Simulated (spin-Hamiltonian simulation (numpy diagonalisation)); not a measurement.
# Zero-field µSR signal of a muon near ³¹P

Without an applied field, a muon's spin precesses in the fields of nearby nuclear moments. The curve is computed for a muon at rest with two ³¹P nuclei on opposite sides at 1.41 and 2.02 Å, averaged over a powder.

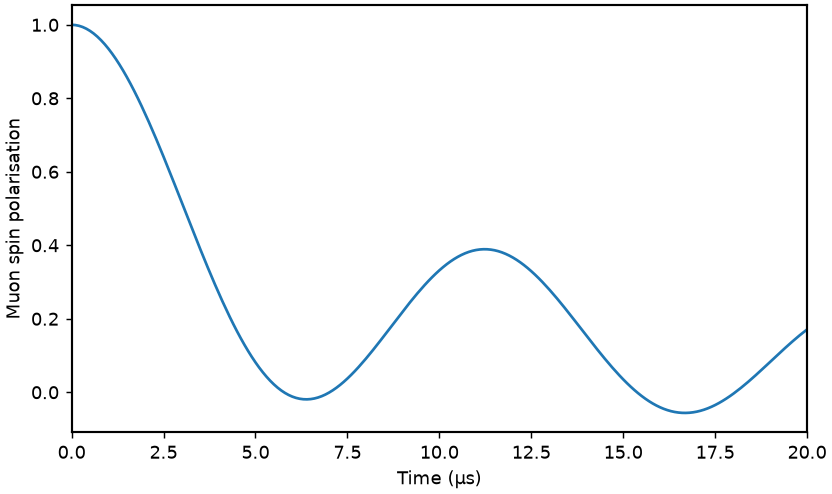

The polarisation first falls to −0.02 at 6.4 µs. Several frequencies overlap in the signal; the strongest parts are near 0.09 and 0.02 MHz. They scale with the dipolar frequency (μ₀/4π) h γ_μ γ_n / r³, 0.055 MHz for the nearest ³¹P nucleus, and so with 1/r³: with all distances 1 % longer the oscillation would be about 3 % slower.
